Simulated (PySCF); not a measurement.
# Run report: SiH₂O₂, GW calculation

SiH₂O₂, SMILES O[Si]O, computed with G0W0 (PBE)/def2-SVP, RKS (PySCF 2.14.0).

The run did not end well. The geometry comes from this level: PBE0-D4/def2-TZVP.

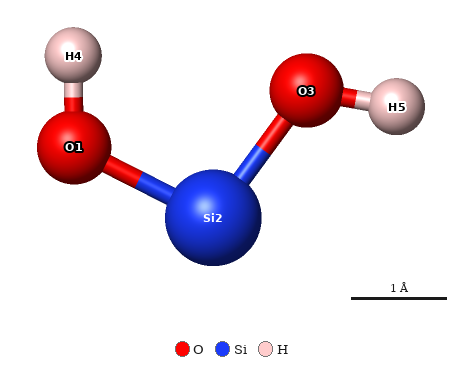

Fig. 1: The structure as given in the input (ball-and-stick view, seen on its broad side; atoms are numbered from 1 in the order of the input). Bond lengths as drawn: H–O 0.96 Å and O–Si 1.64 to 1.66 Å.

**The input (run.py)**
```python
from pyscf import gto, dft, gw

mol = gto.M(
    atom='''
O     -1.443200    -0.105600    -0.275000
Si    -0.212000    -0.791300     0.567700
O      1.036000     0.187500     0.068600
H     -1.231900     0.648900    -0.836100
H      1.901100    -0.013100     0.433400
''',
    verbose=3,
    max_memory=40,
    basis='def2-svp',
)

mf = dft.RKS(mol, xc='pbe')
mf.conv_tol = 1e-08
mf.grids.level = 4
mf.max_cycle = 60
mf.direct_scf_tol = 1e-10
mf.kernel()

e_final = mf.e_tot
print(f'total energy: {e_final:.8f} hartree')

nocc = mol.nelec[0]
orbs = list(range(max(0, nocc - 2), min(mol.nao, nocc + 2)))
mygw = gw.GW(mf, freq_int='ac')
mygw.orbs = orbs
mygw.kernel()
print('orbital   mean field (eV)   quasiparticle (eV)')
for p in orbs:
    print('%4d %12.4f %12.4f' % (p + 1, mf.mo_energy[p] * 27.211386, mygw.mo_energy[p] * 27.211386))
```

Hardware: 1 thread of Arm Neoverse V1, 24 GiB of memory available, shared host.

Command:
```bash
OMP_NUM_THREADS=1 python run.py
```

**Output**
```
converged SCF energy = -440.680621220322
total energy: -440.68062122 hartree
MemoryError
```

**What the run reported**

```csv
quantity,value
outcome,ended with an error
total energy,−440.680621 hartree
basis functions,56
HOMO,−5.73 eV
LUMO,−1.63 eV
dipole moment,2.02 D
wall time,7.2 s
peak memory,0.12 GiB
```

The run ended with an error: “MemoryError”
